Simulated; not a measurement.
# Infrared and Raman lines of SnSeS

A single layer of SnSeS with a hexagonal cell, 3.1 Å from its lowest to its highest nuclei, a = 3.724 Å in the plane. Zone-centre modes computed with PBEsol by linear response (a plane-wave cutoff of 420 eV and 12 × 12 × 1 k-points). Each line is drawn with a width of 10 cm⁻¹, chosen for the plot; the lines are those of transverse modes.

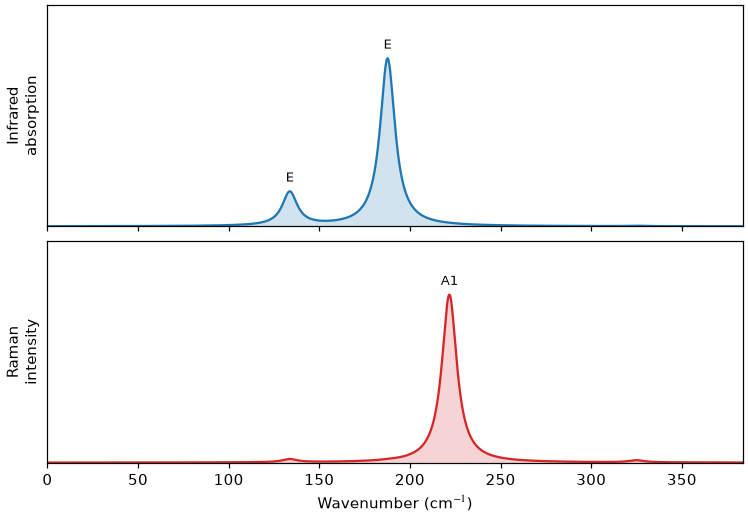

Of the 9 modes at the zone centre three are acoustic. The other 6 lie at four frequencies. In the infrared spectrum the E mode at 187.7 cm⁻¹ stands out. The strongest Raman line is the A1 one at 221.8 cm⁻¹. The crystal lacks a centre of inversion, which lets a mode appear in both spectra: 134 cm⁻¹. Away from the zone centre this structure has imaginary frequencies with PBEsol, so it isn't stable at this level.

```
frequency (cm⁻¹)  modes  symmetry  infrared (strongest = 100)  Raman (strongest = 100)
           133.7      2         E                          20                      1.9
           187.7      2         E                         100                      0.1
           221.8      1        A1                           0                      100
           325.0      1        A1                         0.2                      1.3
```

The run (DFPT phonons and Raman tensors, PBEsol, SnSeS, 3 atoms, k-mesh 12×12×1, cutoff 420 eV) took 7.8 min on 8 threads of Arm Neoverse V2, shared host.
